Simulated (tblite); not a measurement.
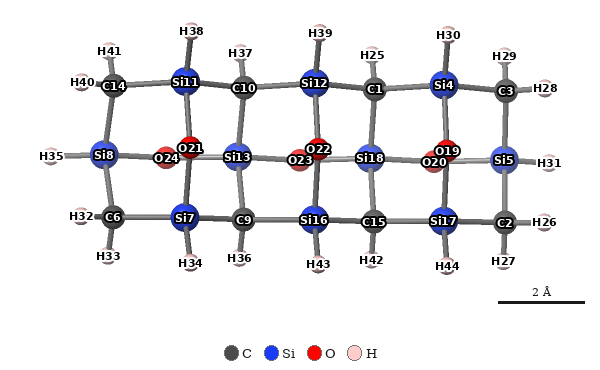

**Figure 1.** The structure as given in the input (ball-and-stick view, seen at a tilt; atoms are numbered from 1 in the order of the input).

## C8H20O6Si10: geometry relaxation

- system: C8H20O6Si10
- method: GFN2-xTB geometry optimisation, gas phase (tblite 0.8.0)

**Input**
```
{"job": {"kind": "relax", "xc": "GFN2-xTB", "basis": "xTB"}, "charge": 0, "multiplicity": 1}
C     -0.208900    -2.192500    -0.006800
C     -0.124000    -2.181500     4.366900
C     -0.115600    -4.376100     2.185100
Si     0.881700    -3.291000     1.025900
Si    -1.165800    -3.346900     3.349100
C     -0.124100     4.373300    -2.186700
Si     0.882500     3.297100    -1.035400
Si    -1.161400     3.348400    -3.344200
C     -0.211100     2.188600     0.004800
C     -0.216600    -0.006000    -2.189100
Si     0.880300     1.030900    -3.297500
Si     0.836000    -1.135100    -1.133100
Si    -1.252600     1.108900    -1.103200
C     -0.118600     2.183500    -4.376500
C     -0.216000     0.010300     2.190900
Si     0.836600     1.133700     1.139400
Si     0.882800    -1.030200     3.296300
Si    -1.250300    -1.111600     1.107200
O      1.627400    -2.144200     2.148500
O     -1.984100    -2.239200     2.242800
O      1.625700     2.149800    -2.144500
O      1.579200     0.001500    -0.000200
O     -2.053700     0.004600     0.006600
O     -1.991100     2.235800    -2.241600
H     -0.859400    -2.800000    -0.602400
H      0.537000    -2.759200     4.992200
H     -0.759800    -1.602000     5.009100
H      0.542500    -4.989100     2.759500
H     -0.759900    -5.009400     1.602300
H      1.754100    -4.070500     0.225000
H     -1.981500    -4.164700     4.164200
H      0.541200     4.991000    -2.758100
H     -0.761500     5.009900    -1.606200
H      1.755100     4.069600    -0.217900
H     -1.983900     4.167100    -4.168600
H     -0.859400     2.804800     0.600400
H     -0.860700    -0.603200    -2.806700
H      1.753900     0.224100    -4.073500
H      1.712000    -1.929100    -1.925300
H      0.538300     2.761700    -4.988500
H     -0.760600     1.602000    -5.006000
H     -0.854000     0.597700     2.806300
H      1.715800     1.926200     1.921600
H      1.755600    -0.222100     4.069100
```

The first line tells a small driver script what to run in tblite; the rest is the geometry in Å.

Hardware: 2 CPU threads, shared host.

Command:
```bash
OMP_NUM_THREADS=2 python <driver script> task.json out
```

**Log**
```
step      E/eV     max force
  0   -1891.89710    3.670
  1   -1893.19809    1.934
  2   -1893.72322    0.779
  3   -1893.81398    0.695
  4   -1894.26005    0.967
  5   -1894.37768    0.920
  6   -1894.72780    0.648
  7   -1894.81629    0.611
  8   -1895.11555    0.627
  9   -1895.23048    0.698
 10   -1895.33288    0.532
 11   -1895.39046    0.523
 12   -1895.44127    0.445
 13   -1895.47812    0.345
 14   -1895.52530    0.366
 15   -1895.58187    0.363
 16   -1895.62701    0.367
 17   -1895.65421    0.292
 18   -1895.67789    0.290
 19   -1895.70721    0.275
 20   -1895.74724    0.352
 21   -1895.79468    0.393
 22   -1895.83747    0.373
 23   -1895.87433    0.311
 24   -1895.90828    0.293
 25   -1895.93355    0.251
 26   -1895.95366    0.241
 27   -1895.97250    0.201
 28   -1895.98793    0.273
 29   -1896.00084    0.289
 30   -1896.01455    0.247
 31   -1896.03173    0.193
 32   -1896.05266    0.194
 33   -1896.07226    0.211
 34   -1896.08619    0.198
 35   -1896.09680    0.160
 36   -1896.10826    0.189
 37   -1896.12287    0.200
 38   -1896.14011    0.233
 39   -1896.15520    0.179
 40   -1896.16451    0.128
 41   -1896.16973    0.096
 42   -1896.17289    0.097
 43   -1896.17549    0.082
 44   -1896.17832    0.100
 45   -1896.18093    0.091
 46   -1896.18279    0.062
 47   -1896.18407    0.065
 48   -1896.18522    0.072
 49   -1896.18650    0.081
 50   -1896.18775    0.067
 51   -1896.18870    0.065
 52   -1896.18949    0.053
 53   -1896.19046    0.072
 54   -1896.19162    0.078
 55   -1896.19257    0.049
 56   -1896.19312    0.041
 57   -1896.19351    0.041
 58   -1896.19397    0.040
 59   -1896.19449    0.038
 60   -1896.19491    0.029
 61   -1896.19518    0.025
 62   -1896.19542    0.028
 63   -1896.19566    0.033
 64   -1896.19588    0.021
 65   -1896.19602    0.019
```

**Trajectory as extended XYZ (Å, eV, eV/Å), 5 of the 24 frames kept, from step=0 to step=65**
```
44
Properties=species:S:1:pos:R:3:forces:R:3 step=0 energy=-1891.89710
C    -0.2089   -2.1925   -0.0068   -0.2320  -0.1980  -0.1940
C    -0.1240   -2.1815    4.3669    0.0960  -0.1210   0.4870
C    -0.1156   -4.3761    2.1851   -0.2170  -0.0140  -0.0710
Si    0.8817   -3.2910    1.0259    0.4000   2.4290   2.4880
Si   -1.1658   -3.3469    3.3491   -0.4550   2.3070  -2.5420
C    -0.1241    4.3733   -2.1867    0.1060   0.2970   0.0410
Si    0.8825    3.2971   -1.0354    0.3860  -2.6280  -2.1190
Si   -1.1614    3.3484   -3.3442   -0.7450  -2.4510   2.1530
C    -0.2111    2.1886    0.0048   -0.0640   0.4260   0.2490
C    -0.2166   -0.0060   -2.1891   -0.0300  -0.1990  -0.3540
Si    0.8803    1.0309   -3.2975    0.3540   2.2080   2.6670
Si    0.8360   -1.1351   -1.1331    0.3140   2.6300   2.4630
Si   -1.2526    1.1089   -1.1032   -1.2510  -0.0770  -0.0590
C    -0.1186    2.1835   -4.3765   -0.1390   0.0740  -0.0260
C    -0.2160    0.0103    2.1909    0.1120  -0.1240   0.2230
Si    0.8366    1.1337    1.1394    0.2290  -2.4910  -2.6850
Si    0.8828   -1.0302    3.2963    0.3410  -2.2120  -2.7150
Si   -1.2503   -1.1116    1.1072   -1.2070   0.1430   0.0410
O     1.6274   -2.1442    2.1485   -1.1630  -0.1430   0.1200
O    -1.9841   -2.2392    2.2428    0.9990  -0.0060  -0.0440
O     1.6257    2.1498   -2.1445   -1.1460   0.1290  -0.1880
O     1.5792    0.0015   -0.0002   -1.2860  -0.0370   0.0000
O    -2.0537    0.0046    0.0066    0.9820  -0.0540  -0.0160
O    -1.9911    2.2358   -2.2416    1.0800   0.0420   0.0100
H    -0.8594   -2.8000   -0.6024   -0.3330  -0.4150  -0.3980
H     0.5370   -2.7592    4.9922    0.1660  -0.1200   0.3090
H    -0.7598   -1.6020    5.0091   -0.2240   0.2080   0.3890
H     0.5425   -4.9891    2.7595    0.3520  -0.5230   0.2740
H    -0.7599   -5.0094    1.6023   -0.1570  -0.3930  -0.1570
H     1.7541   -4.0705    0.2250    0.9690  -0.4270  -0.4400
H    -1.9815   -4.1647    4.1642   -1.0080  -0.4940   0.4960
H     0.5412    4.9910   -2.7581    0.2340   0.4230  -0.2180
H    -0.7615    5.0099   -1.6062   -0.2390   0.4400   0.2270
H     1.7551    4.0696   -0.2179    0.8710   0.3690   0.3470
H    -1.9839    4.1671   -4.1686   -0.8650   0.3590  -0.3610
H    -0.8594    2.8048    0.6004   -0.2700   0.3350   0.3370
H    -0.8607   -0.6032   -2.8067   -0.3000  -0.3350  -0.3290
H     1.7539    0.2241   -4.0735    0.9320  -0.4070  -0.3950
H     1.7120   -1.9291   -1.9253    0.9100  -0.3940  -0.4000
H     0.5383    2.7617   -4.9885    0.3380   0.2630  -0.5320
H    -0.7606    1.6020   -5.0060   -0.2460  -0.2200  -0.4780
H    -0.8540    0.5977    2.8063   -0.5150   0.5350   0.5200
H     1.7158    1.9262    1.9216    0.9730   0.4490   0.4550
H     1.7556   -0.2221    4.0691    0.9480   0.4210   0.4260
44
Properties=species:S:1:pos:R:3:forces:R:3 step=6 energy=-1894.72780
C    -0.2560   -2.2072   -0.0186    0.2190   0.1180   0.0240
C    -0.1461   -2.1920    4.3830    0.0040   0.1800  -0.2200
C    -0.1461   -4.3796    2.1923   -0.0020   0.1650  -0.1740
Si    0.8695   -3.1925    1.1278    0.4990  -0.2720  -0.0370
Si   -1.2460   -3.1671    3.1692   -0.1580  -0.2690   0.2410
C    -0.1476    4.3806   -2.1919    0.0110  -0.1730   0.1820
Si    0.8687    3.1908   -1.1296    0.4830   0.3390   0.0950
Si   -1.2451    3.1699   -3.1677   -0.2090   0.2470  -0.2700
C    -0.2565    2.2090    0.0212    0.2140  -0.1260  -0.0480
C    -0.2518   -0.0200   -2.2096    0.1580   0.0330   0.1500
Si    0.8690    1.1305   -3.1932    0.5170  -0.0470  -0.2600
Si    0.7940   -1.0316   -1.0298    0.5860  -0.1830  -0.2090
Si   -1.2726    1.0494   -1.0516   -0.4530   0.2300  -0.1880
C    -0.1488    2.1922   -4.3800    0.0130  -0.1810   0.1610
C    -0.2520    0.0217    2.2100    0.1940  -0.0220  -0.1240
Si    0.7961    1.0334    1.0297    0.5500   0.1170   0.1840
Si    0.8727   -1.1313    3.1924    0.4480   0.1030   0.3110
Si   -1.2722   -1.0465    1.0520   -0.4850  -0.2530   0.1890
O     1.6363   -2.1539    2.1533   -0.3930   0.0220  -0.0680
O    -1.9910   -2.1253    2.1226   -0.0830  -0.1100   0.1480
O     1.6355    2.1553   -2.1524   -0.4020  -0.0990  -0.0100
O     1.5481   -0.0006   -0.0015   -0.3640   0.0430   0.0410
O    -2.0315   -0.0006   -0.0029   -0.1770  -0.0060   0.0260
O    -1.9886    2.1265   -2.1225   -0.1170   0.1200  -0.1430
H    -0.8177   -2.8704   -0.6627   -0.1660  -0.0540  -0.0230
H     0.4857   -2.8044    5.0246   -0.1260  -0.1230  -0.2840
H    -0.7183   -1.5647    5.0578   -0.1410   0.0330  -0.0620
H     0.4853   -5.0213    2.8043   -0.0980   0.2910   0.1450
H    -0.7130   -5.0609    1.5672   -0.1730   0.0830  -0.0400
H     1.9000   -3.9064    0.3643    0.1820   0.1360   0.0850
H    -2.1426   -3.9908    3.9894   -0.4600   0.2220  -0.2180
H     0.4817    5.0213   -2.8063   -0.0840  -0.2760  -0.1380
H    -0.7158    5.0602   -1.5669   -0.1670  -0.0690   0.0490
H     1.8977    3.9067   -0.3645    0.1760  -0.1390  -0.0920
H    -2.1436    3.9895   -3.9902   -0.4580  -0.2180   0.2200
H    -0.8189    2.8724    0.6646   -0.1530   0.0500   0.0190
H    -0.8188   -0.6627   -2.8694   -0.1450  -0.0320  -0.0700
H     1.8972    0.3648   -3.9064    0.2000   0.0860   0.1250
H     1.8279   -1.7566   -1.7571    0.3680  -0.0270  -0.0210
H     0.4821    2.8031   -5.0220   -0.0810   0.1650   0.2760
H    -0.7154    1.5677   -5.0616   -0.1810  -0.0530   0.0830
H    -0.8186    0.6649    2.8714   -0.1220   0.0100   0.0490
H     1.8297    1.7566    1.7552    0.3960   0.0400   0.0350
H     1.9004   -0.3637    3.9073    0.1810  -0.0970  -0.1400
44
Properties=species:S:1:pos:R:3:forces:R:3 step=27 energy=-1895.97250
C    -0.0407   -2.1521   -0.0623   -0.0580  -0.0480   0.1220
C    -0.3318   -2.1370    4.2160   -0.1160  -0.0420  -0.0200
C    -0.3323   -4.2127    2.1373   -0.1130  -0.0020   0.0420
Si    0.9433   -3.2158    1.1423   -0.0740  -0.0510   0.1480
Si   -1.5102   -2.9539    2.9561    0.0100  -0.0570   0.0390
C    -0.3327    4.2129   -2.1367   -0.1230   0.0240  -0.0520
Si    0.9431    3.2175   -1.1428   -0.0810   0.0440  -0.1400
Si   -1.5112    2.9559   -2.9543    0.0060   0.0420  -0.0570
C    -0.0408    2.1538    0.0612   -0.0510   0.0360  -0.1040
C    -0.0396   -0.0615   -2.1534   -0.0720   0.1140  -0.0370
Si    0.9422    1.1434   -3.2176   -0.0680   0.1330  -0.0390
Si    1.1153   -1.0517   -1.0522   -0.1090   0.0440   0.0450
Si   -1.1036    0.9706   -0.9711    0.0670   0.0710  -0.0580
C    -0.3338    2.1373   -4.2123   -0.1120   0.0440  -0.0200
C    -0.0391    0.0628    2.1534   -0.0660  -0.1310   0.0370
Si    1.1156    1.0528    1.0504   -0.1140  -0.0570  -0.0310
Si    0.9440   -1.1430    3.2177   -0.0820  -0.1320   0.0380
Si   -1.1042   -0.9699    0.9716    0.0750  -0.0750   0.0540
O     1.6678   -2.2164    2.2169    0.0260  -0.0070   0.0070
O    -2.1078   -1.8794    1.8776    0.0940  -0.0610   0.0800
O     1.6650    2.2175   -2.2174    0.0540   0.0060  -0.0070
O     1.7887   -0.0002   -0.0006    0.1860   0.0100   0.0060
O    -1.9843    0.0000   -0.0004    0.1880   0.0040   0.0020
O    -2.1063    1.8797   -1.8777    0.0640   0.0560  -0.0630
H    -0.6603   -2.7767   -0.7049    0.0580   0.0260  -0.0210
H     0.1625   -2.9319    4.7739   -0.0500   0.1350   0.0400
H    -0.8550   -1.5123    4.9344    0.0110  -0.0160  -0.0190
H     0.1618   -4.7724    2.9301   -0.0270  -0.0360  -0.1020
H    -0.8531   -4.9349    1.5156   -0.0130   0.0290  -0.0080
H     2.0675   -3.9490    0.5585    0.0240  -0.0140   0.0380
H    -2.7705   -3.4717    3.4726   -0.0570  -0.0610   0.0630
H     0.1586    4.7736   -2.9301   -0.0140   0.0380   0.0950
H    -0.8546    4.9344   -1.5161   -0.0180  -0.0160   0.0280
H     2.0668    3.9493   -0.5580    0.0350   0.0210  -0.0350
H    -2.7714    3.4723   -3.4719   -0.0610   0.0650  -0.0630
H    -0.6605    2.7780    0.7040    0.0570  -0.0240   0.0250
H    -0.6612   -0.7034   -2.7761    0.0580  -0.0330   0.0140
H     2.0660    0.5584   -3.9495    0.0320   0.0370  -0.0200
H     2.2429   -1.7029   -1.7036    0.1940  -0.0370  -0.0370
H     0.1600    2.9290   -4.7729   -0.0210  -0.0860  -0.0400
H    -0.8537    1.5156   -4.9343   -0.0270  -0.0220   0.0180
H    -0.6610    0.7042    2.7768    0.0660   0.0300  -0.0190
H     2.2439    1.7028    1.7022    0.1910   0.0360   0.0330
H     2.0678   -0.5565    3.9489    0.0280  -0.0400   0.0180
44
Properties=species:S:1:pos:R:3:forces:R:3 step=51 energy=-1896.18870
C     0.1345   -2.1587   -0.0402    0.0040  -0.0170   0.0030
C    -0.4892   -2.1011    4.2441    0.0170   0.0050  -0.0160
C    -0.4898   -4.2413    2.1019    0.0220  -0.0100  -0.0050
Si    0.9301   -3.3109    1.2333    0.0070   0.0080   0.0070
Si   -1.5940   -2.9416    2.9439   -0.0060  -0.0130  -0.0020
C    -0.4899    4.2416   -2.1011    0.0100   0.0210  -0.0010
Si    0.9296    3.3117   -1.2333    0.0060  -0.0050  -0.0110
Si   -1.5948    2.9434   -2.9426   -0.0080   0.0010  -0.0020
C     0.1342    2.1598    0.0392    0.0050   0.0100   0.0090
C     0.1348   -0.0393   -2.1596   -0.0040  -0.0070  -0.0090
Si    0.9290    1.2337   -3.3122    0.0110   0.0040   0.0120
Si    1.2919   -1.0416   -1.0426    0.0010  -0.0050   0.0050
Si   -0.9437    0.9782   -0.9784   -0.0050  -0.0150   0.0190
C    -0.4908    2.1017   -4.2412    0.0190  -0.0050  -0.0220
C     0.1356    0.0411    2.1594   -0.0080  -0.0080   0.0120
Si    1.2922    1.0432    1.0406    0.0010  -0.0100   0.0170
Si    0.9300   -1.2331    3.3119    0.0100  -0.0010  -0.0120
Si   -0.9433   -0.9774    0.9787   -0.0050   0.0120  -0.0230
O     1.6334   -2.3784    2.3790    0.0050  -0.0010   0.0020
O    -2.0339   -1.8315    1.8310   -0.0050   0.0100   0.0020
O     1.6310    2.3792   -2.3794    0.0280   0.0040  -0.0020
O     1.9939    0.0001   -0.0003    0.0360   0.0030  -0.0010
O    -1.7901    0.0002    0.0000   -0.0650   0.0010   0.0020
O    -2.0335    1.8321   -1.8312   -0.0230  -0.0110   0.0080
H    -0.4763   -2.7487   -0.7233   -0.0050  -0.0050   0.0030
H    -0.0907   -2.8526    4.9215   -0.0040   0.0170   0.0150
H    -1.0527   -1.3988    4.8530    0.0090   0.0090  -0.0330
H    -0.0927   -4.9213    2.8511    0.0150  -0.0090   0.0120
H    -1.0516   -4.8533    1.4016   -0.0120   0.0470  -0.0330
H     2.0466   -4.1354    0.7641   -0.0110   0.0150   0.0030
H    -2.8993   -3.4072    3.4082   -0.0140  -0.0040   0.0070
H    -0.0947    4.9220   -2.8505    0.0240   0.0140  -0.0180
H    -1.0523    4.8532   -1.4014   -0.0150  -0.0390   0.0450
H     2.0456    4.1359   -0.7647   -0.0010  -0.0080   0.0010
H    -2.9000    3.4076   -3.4069   -0.0220   0.0100  -0.0090
H    -0.4760    2.7490    0.7232   -0.0100   0.0110   0.0010
H    -0.4762   -0.7229   -2.7483   -0.0090  -0.0030  -0.0140
H     2.0452    0.7645   -4.1359   -0.0030   0.0010   0.0080
H     2.4487   -1.6763   -1.6768    0.0070  -0.0180  -0.0180
H    -0.0942    2.8504   -4.9215    0.0200   0.0220  -0.0150
H    -1.0524    1.4018   -4.8531   -0.0190  -0.0440   0.0390
H    -0.4764    0.7237    2.7487    0.0000   0.0010   0.0080
H     2.4489    1.6768    1.6763    0.0060   0.0190   0.0150
H     2.0466   -0.7630    4.1352   -0.0070  -0.0030  -0.0110
44
Properties=species:S:1:pos:R:3:forces:R:3 step=65 energy=-1896.19602
C     0.1365   -2.1564   -0.0362    0.0010   0.0010  -0.0140
C    -0.4893   -2.0844    4.2351   -0.0080   0.0000   0.0050
C    -0.4896   -4.2339    2.0852   -0.0070  -0.0110   0.0000
Si    0.9401   -3.3057    1.2336   -0.0060  -0.0030   0.0010
Si   -1.5897   -2.9412    2.9424    0.0000  -0.0010  -0.0050
C    -0.4908    4.2359   -2.0850   -0.0020  -0.0090   0.0020
Si    0.9396    3.3066   -1.2340   -0.0060   0.0010   0.0030
Si   -1.5910    2.9420   -2.9415    0.0020   0.0000  -0.0020
C     0.1363    2.1570    0.0367    0.0010   0.0030   0.0050
C     0.1366   -0.0367   -2.1568   -0.0060  -0.0040  -0.0010
Si    0.9392    1.2339   -3.3066   -0.0050  -0.0010   0.0000
Si    1.2926   -1.0413   -1.0409    0.0090   0.0070  -0.0070
Si   -0.9490    0.9769   -0.9771    0.0060   0.0000   0.0070
C    -0.4911    2.0853   -4.2356   -0.0030  -0.0020   0.0080
C     0.1370    0.0368    2.1570   -0.0020   0.0140  -0.0040
Si    1.2930    1.0413    1.0412    0.0060   0.0070  -0.0050
Si    0.9402   -1.2331    3.3064   -0.0040   0.0020   0.0000
Si   -0.9485   -0.9764    0.9771    0.0050   0.0020  -0.0040
O     1.6490   -2.3775    2.3781   -0.0040  -0.0050   0.0040
O    -2.0369   -1.8308    1.8314    0.0000   0.0040  -0.0020
O     1.6489    2.3783   -2.3785   -0.0180   0.0060  -0.0030
O     2.0004    0.0004   -0.0005    0.0060   0.0000   0.0030
O    -1.8004    0.0002    0.0003    0.0050   0.0000  -0.0010
O    -2.0386    1.8310   -1.8307    0.0150   0.0000  -0.0010
H    -0.4717   -2.7515   -0.7169   -0.0070  -0.0030  -0.0110
H    -0.1095   -2.8144    4.9451    0.0040  -0.0040  -0.0010
H    -1.0605   -1.3598    4.8090   -0.0030   0.0130  -0.0010
H    -0.1102   -4.9446    2.8146    0.0090   0.0040   0.0100
H    -1.0606   -4.8087    1.3612   -0.0060   0.0060  -0.0180
H     2.0540   -4.1328    0.7664    0.0030   0.0060  -0.0090
H    -2.8945   -3.4083    3.4093    0.0030  -0.0050   0.0050
H    -0.1106    4.9455   -2.8157   -0.0050  -0.0050   0.0090
H    -1.0624    4.8091   -1.3594    0.0070  -0.0030  -0.0010
H     2.0538    4.1340   -0.7667   -0.0040  -0.0110   0.0050
H    -2.8960    3.4090   -3.4085    0.0060   0.0040  -0.0030
H    -0.4721    2.7525    0.7172   -0.0020  -0.0030   0.0080
H    -0.4725   -0.7169   -2.7518   -0.0020  -0.0120  -0.0010
H     2.0532    0.7666   -4.1338    0.0000  -0.0070   0.0070
H     2.4392   -1.6855   -1.6862    0.0070   0.0000   0.0020
H    -0.1107    2.8158   -4.9453   -0.0050  -0.0080   0.0060
H    -1.0625    1.3597   -4.8088    0.0050   0.0010   0.0030
H    -0.4717    0.7175    2.7517   -0.0050   0.0120   0.0030
H     2.4398    1.6865    1.6855    0.0040  -0.0040  -0.0020
H     2.0542   -0.7657    4.1330    0.0040   0.0090  -0.0040
```

**Results in brief**

| quantity | value |
| --- | --- |
| outcome | converged |
| total energy | −1896.1960 eV |
| HOMO | −9.92 eV |
| LUMO | −5.20 eV |
| point group | C2v |
| dipole moment | 0.16 D |
| wall time | 7.2 s (CPU time 9.4 s) |
| peak memory | 0.16 GiB |

Hardware used: 2 threads of Arm Neoverse N1. The machine was shared with other jobs.
